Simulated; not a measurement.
**Run report: Si₂N₃, single-point calculation**

- system: Si₂N₃ (5 atoms in the cell)
- method: DFT, PBE, plane waves, PAW, no spin polarisation

The structure was made by a generator, so it may or may not be a known phase. Figures and captions count atoms from 1; the log counts them from 0 in places.

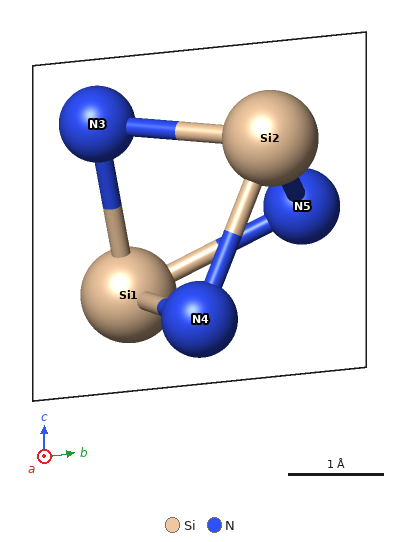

*The structure (ball-and-stick view of the cell of the calculation, along the a axis; atoms are numbered from 1 in the order of the input).*

Near neighbours in the crystal (not all of them lie inside the picture): Si has 6 N at 1.84 to 2.05 Å; N has 4 Si at 1.84 to 2.05 Å.

Input:
```yaml
crystal:
  lattice:
    - [2.3668748322, 1.3665158215, 2.2692684802]
    - [-2.3668748322, 1.3665158215, 2.2692684802]
    - [0.0, -2.733031643, 2.2692684802]
  atoms:
    - { symbol: Si, position: [0.2877985853, 0.2877985853, 0.2877985853] }
    - { symbol: Si, position: [0.7122014147, 0.7122014147, 0.7122014147] }
    - { symbol: "N", position: [0.5, 0.193475103, 0.806524897] }
    - { symbol: "N", position: [0.806524897, 0.5, 0.193475103] }
    - { symbol: "N", position: [0.193475103, 0.806524897, 0.5] }
basis:
  ecutwfc: 420
kpoints:
  mp_grid: { grid: [12, 12, 12] }
hamiltonian:
  xc: pbe
scf:
  occupations: { method: gaussian, width: 0.1 }
  initial_density: { chi_scale: 0.0 }
  mixing: { preconditioner: kerker_dos, algorithm: msr1, beta: 0.1 }
output:
  forces: true
  eigenvalues: true
  stress: true
```

Run as:
```bash
dft run input.yaml --threads 1 --pin off --max-ram 2560MiB --backend cpu --events-out ev --progress --plain --runs-dir out
```

The program's output:
```
Engine: dft, x86_64-unknown-linux-gnu
Pseudopotentials: kind: paw
Pseudopotential: Si, paw, valence charge 4, recommended cutoff 420 eV (normal), Si.paw
Pseudopotential: N, paw, valence charge 5, recommended cutoff 420 eV (normal), N.paw
Functional definition: PBE
  parameter kappa = 0.804
  parameter beta = 0.06672455060314922
  exchange = pbe_x(kappa = kappa, mu = beta*pi^2/3)
  correlation = pbe_c(beta = beta)
Crystal: 5 atoms, lattice volume = 44.038 Å³
Basis set: ecut = 420 eV, 841 PW (Γ), exchange–correlation on 48×48×48 points (8 copies of the dense FFT grid, shifted against one another)
Bands: 17, of which v1, the nominal top of the filled ones, is band 12 counted from 1 (11 counted from 0)
Symmetry: 6 space group operations
Space group: R32 (ITA 155), of the structure as read, at distance tolerance 3.5e-5 Å
k-points: 189 of 1728 (time reversal used)
Non-local potential: Si, projectors of the file, l = 0: 2, l = 1: 2, l = 2: 2
Non-local potential: N, projectors of the file, l = 0: 2, l = 1: 2, l = 2: 1
PAW form: soft (Blöchl's): semilocal exchange-correlation on the pseudo side does not see the compensation charge
PAW one-centre angular grid: Si, 110 points (default); XC on 64 Gauss nodes
PAW one-centre angular grid: N, 110 points (default); XC on 64 Gauss nodes
Initial density: superposition of atomic densities (chi_scale 0, normalization cell)
Initial wavefunctions: pseudopotential atomic-orbital guess
Functional: x = pbe(κ = 0.804, μ = 0.2195149727645171), c = pbe(β = 0.06672455060314922)
SCF iter   1: F=—  HF=-2427.210580 eV  |F-HF|=—  |Δ(HF+E_count)|=         —  Δρ=1.65e-1  dr2=1.24e1  ethr=3.10e-3  ⟨swp⟩=5.9  Hψ=17917  notcnv=0
SCF iter   2: F=—  HF=-2426.095005 eV  |F-HF|=—  |Δ(HF+E_count)|=    1.12e0  Δρ=1.39e-1  dr2=8.91e0  ethr=3.10e-3  ⟨swp⟩=2.2  Hψ=5812  notcnv=0  defer=227
SCF iter   3: F=—  HF=-2423.443811 eV  |F-HF|=—  |Δ(HF+E_count)|=    2.65e0  Δρ=3.33e-2  dr2=2.45e-1  ethr=3.10e-3  ⟨swp⟩=4.3  Hψ=8214  notcnv=0  defer=227
SCF iter   4: F=—  HF=-2423.416362 eV  |F-HF|=—  |Δ(HF+E_count)|=   2.74e-2  Δρ=1.09e-2  dr2=4.19e-2  ethr=1.06e-3  ⟨swp⟩=2.0  Hψ=5515  notcnv=0  defer=229
SCF iter   5: F=—  HF=-2423.416536 eV  |F-HF|=—  |Δ(HF+E_count)|=   1.74e-4  Δρ=1.43e-3  dr2=7.83e-4  ethr=1.82e-4  ⟨swp⟩=2.0  Hψ=5140  notcnv=0  defer=229
SCF iter   6: F=—  HF=-2423.417087 eV  |F-HF|=—  |Δ(HF+E_count)|=   5.51e-4  Δρ=3.55e-4  dr2=4.02e-5  ethr=3.41e-6  ⟨swp⟩=2.0  Hψ=5085  notcnv=0  defer=229
SCF iter   7: F=—  HF=-2423.417042 eV  |F-HF|=—  |Δ(HF+E_count)|=   4.44e-5  Δρ=4.26e-5  dr2=8.88e-7  ethr=1.75e-7  ⟨swp⟩=2.0  Hψ=4799  notcnv=0  defer=229
SCF iter   8: F=-2423.417043 eV  HF=-2423.417043 eV  |F-HF|=1.31e-8  |Δ(HF+E_count)|=   9.09e-7  Δρ=8.21e-6  dr2=2.80e-8  ethr=4.35e-10  ⟨swp⟩=11.2  Hψ=19719  notcnv=0
SCF 1 converged in 8 iterations: F = -2423.417043 eV  dr2 = 2.80e-8
  greatest PAW one-centre occupation: 0.809 electrons in one spin orbital (limit 2), on the N atom at site 4 (counted from 0), in its partial waves of l = 0
SCF converged after 8 iterations
Free energy (F): -2423.417043 eV
Harris-Foulkes:  -2423.417043 eV  (|F-HF|=1.31e-8)
Internal energy: -2423.412616 eV  (E = F + TS)
E sigma→0 (E₀):  -2423.414830 eV
Entropy (-TS):   -0.004427 eV (-0.885 meV/atom)
Fermi energy:    11.291785 eV
--- Per-component energies (eV) ---
  E_band       = 82.423397
  E_kinetic    = 488.295624
  E_local      = -555.976645  (includes V_loc(G=0)·N_el)
  E_nonlocal   = 183.650498
  E_hartree    = 178.522329
  E_xc         = -294.785594
  E_vxc        = -328.683705  (∫ρ·V_xc dr)
  E_paw        = -1406.797947  (= ΣΔE_a)
  E_vpaw       = -61.905565  (= ΣTr[D̂ρ^β])
  E_aug_tail   = 0.000304  (compensation charges beyond the density's cutoff)
  E_ewald      = -1016.321186
  E_smearing   = -0.004427  (= −TS)
  E_closure    = -0.000000  (closes the sum)
  Σ components = -2423.417043   (vs F -2423.417043, Δ=0.00e0)
--- Forces (eV/Å), atoms counted from 1 ---
  atom   1  Si    -0.00000000     0.00000000    -0.00555957
  atom   2  Si    -0.00000000    -0.00000000     0.00555957
  atom   3  N      0.00020887    -0.00036178     0.00000000
  atom   4  N      0.00020887     0.00036178    -0.00000000
  atom   5  N     -0.00041775     0.00000000    -0.00000000
  max |Σ_I F_I| component: 6.47e-17 eV/Å
--- Stress (GPa, compression-positive) ---
        0.047333      -0.000000       0.000000
       -0.000000       0.047333       0.000000
        0.000000      -0.000000      -0.042804
  P = ⅓ Tr σ = 0.0173 GPa (0.173 kbar)
--- Band table (eV; the first three rows and the last of 189) ---
  k-point 0: bands = ["-8.3061", "-2.5720", "-2.5720", "4.3365", "4.4232", "4.6112", "4.6112", "7.1329", "7.1329", "9.6124", "9.6124", "10.6433", "14.6268", "15.4207", "15.8819", "15.8819", "19.1331"]
  k-point 1: bands = ["-8.2439", "-2.9253", "-2.3171", "3.7697", "4.4188", "4.5534", "5.3913", "6.7389", "7.5730", "9.3762", "9.5667", "10.5827", "14.8454", "15.1087", "15.6893", "16.5403", "19.2608"]
  k-point 2: bands = ["-8.0592", "-3.4056", "-2.1223", "3.2822", "4.4185", "4.5445", "6.1973", "6.5363", "7.9980", "8.8306", "9.4168", "10.4387", "14.4139", "15.5769", "15.9835", "17.2223", "19.4914"]
  k-point 188: bands = ["-4.2196", "-4.1062", "-4.1062", "-0.2250", "1.7131", "3.9190", "3.9190", "5.3241", "10.1016", "10.1016", "11.5470", "11.5470", "18.8622", "18.9063", "18.9063", "19.3234", "20.7290"]
```

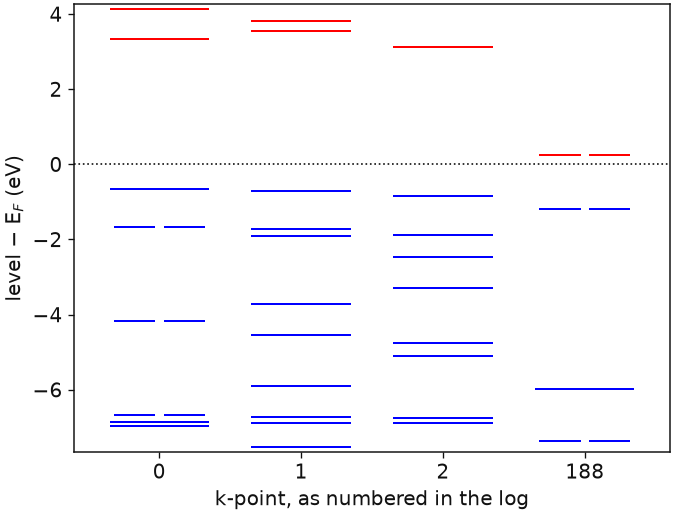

*Kohn–Sham levels near the Fermi level (dotted) at the few k-points that the log prints; levels within 0.02 eV of each other stand side by side.*

The system is metallic on the full mesh.

Summary:

- outcome: converged
- space group (tolerance 0.01 Å): R32 (155)
- electrons treated: 23
- free energy: −2423.4170 eV
- Fermi energy: 11.292 eV
- gap on the k-point mesh: none (metallic)
- pressure: 0.02 GPa
- largest force (length of the vector): 0.006 eV/Å
- hardware: 1 thread of Intel Xeon (Sapphire Rapids), 16 GiB of memory available, shared host
- wall time: 9.4 s
- peak memory: 0.45 GiB

Notes:

Settings chosen away from the usual ones: scf.initial_density.chi_scale set to 0.0; scf.mixing.preconditioner set to kerker_dos; scf.mixing.algorithm set to msr1; scf.mixing.beta set to 0.1. The cell holds an odd number of electrons but the run has no spin polarisation, so it comes out as a metal.
